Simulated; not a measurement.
| atom | x (Å) | y (Å) | z (Å) |
| --- | --- | --- | --- |
| N | -0.0144 | 0.0763 | -1.9435 |
| H | 0.9141 | -0.2239 | -2.2161 |
| H | -0.6708 | -0.4051 | -2.5468 |
| H | -0.0837 | 1.0641 | -2.1583 |
| N | -0.4470 | -0.4005 | 1.0296 |
| C | 0.3690 | 0.2084 | 1.9065 |
| O | 0.3177 | 0.1080 | 3.1119 |
| H | -1.1715 | -0.9984 | 1.3907 |
| H | -0.3403 | -0.2685 | 0.0254 |
| H | 1.1271 | 0.8395 | 1.4007 |

Geometry: PBE0-D4/def2-TZVP.

These are results of an electronic-structure code, RKS PBE0-D4/def2-TZVPPD, not measurements.

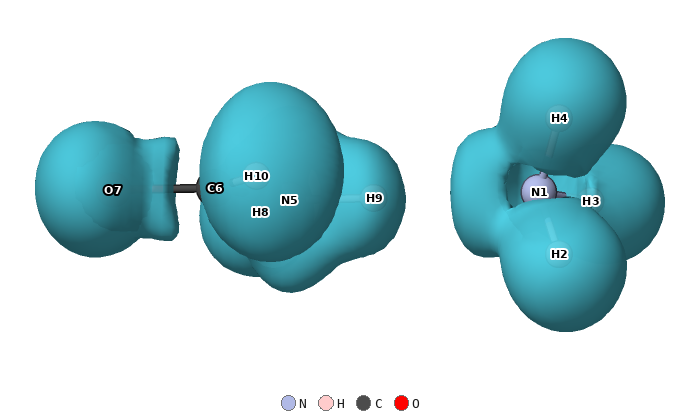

NH3···CH3NO (SMILES N.NC=O). Isosurface of the electron localisation function at 0.75 (cyan), seen from one side. Only the valence region is drawn (cores and ρ < 0.01 e/Å³ removed).

Identify the bonds, lone pairs and shells in this picture.

Answer. The surface consists of one region around a hydrogen nucleus, one region on O in which the atom's valence shell and bonds are merged and two joined regions spread over several atoms (H, N), in which their bonds and any lone pairs are merged.

Values along some short contacts:
N1···H9 (2.03 Å): the ELF dips to about 0.15 between them (by its geometry a hydrogen bond between the two molecules, with no shared pair). C–O (1.21 Å): the ELF peaks at about 0.85 between the atoms: a multiple bond.

Run time: the PBE0-D4/def2-TZVPPD run behind this (10 atoms in its input) needed 1.2 s (wall time) on 4 threads of Intel Xeon 6975P-C. Launch command: `dft run in.yaml --threads 4 --pin off --events-out ev --progress --plain --max-ram 9574MiB`. The host was shared, so the time is rough. The program was a development build.
